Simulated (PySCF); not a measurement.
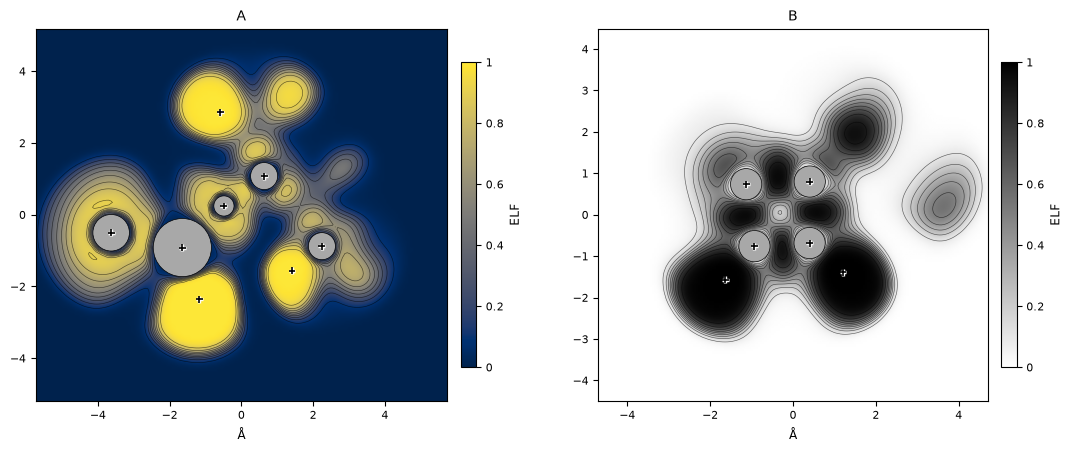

The electron localisation function of 2 systems, each on a plane through atoms (crosses mark nuclei in the plane; grey discs cover the cores).

Method: CAM-B3LYP/def2-SVPD, SCF density, gas phase (PySCF 2.14.0).

System 1: C₄H₁₀AlClO (SMILES CC[C@H](C)[O][AlH][Cl]), the plane of atoms Cl7, Al6 and H17. Geometry: GFN2-xTB.

```tsv
atom	x (Å)	y (Å)	z (Å)
C	-1.2643	-1.6410	0.1531
C	-1.1126	-0.2590	-0.4679
C	-0.1950	0.6470	0.3610
C	-0.1513	2.0617	-0.2127
O	1.1003	0.1189	0.3969
Al	2.5136	-0.7078	0.2973
Cl	4.3299	0.1915	0.3208
H	-1.7440	-1.5717	1.1271
H	-0.2841	-2.0993	0.2800
H	-1.8677	-2.2819	-0.4848
H	-2.0886	0.2217	-0.5553
H	-0.6820	-0.3526	-1.4679
H	-0.5689	0.6861	1.3944
H	-1.1399	2.5120	-0.1853
H	0.1999	2.0283	-1.2421
H	0.5361	2.6729	0.3676
H	2.4119	-2.2146	0.2069
```

System 2: C₆H₈Se, the plane of atoms C5, C6 and C7. Geometry: GFN2-xTB.

```xyz
15

Se    2.2703   -1.2808   -1.0647
C     1.3471   -0.4421    0.4298
C     0.3161   -1.2292    1.1864
C    -0.1022   -0.0877    0.3186
C    -0.9936   -0.0961   -0.8683
C    -1.5820    1.0523   -0.5328
C    -0.7653    1.2387    0.7221
H     2.0342   -0.1914   -1.9894
H     1.9956    0.2194    0.9930
H     0.0814   -2.2258    0.8389
H     0.2728   -1.1136    2.2595
H    -1.0943   -0.8000   -1.6735
H    -2.3578    1.6557   -0.9644
H    -0.1017    2.1028    0.7246
H    -1.3250    1.2059    1.6559
```

**Match each panel to its system.**

Panel A is system 1, C₄H₁₀AlClO: the plane holds C, O, Al, Cl and H. C–O (1.40 Å): the ELF peaks at about 0.90 between the atoms: a shared but strongly polarised pair. Panel B is system 2, C₆H₈Se: the plane holds C and H. C–C (1.33 Å): the ELF peaks at about 0.90 between the atoms: a multiple bond.

Time and hardware: of two timed runs behind this (TDDFT CAM-B3LYP/def2-SVPD; inputs of 15 to 17 atoms), the shorter needed 1.8 min of wall time and the longer 1.9 min, on one thread of Arm Neoverse N1. The hosts were shared with other jobs, which can slow a run.
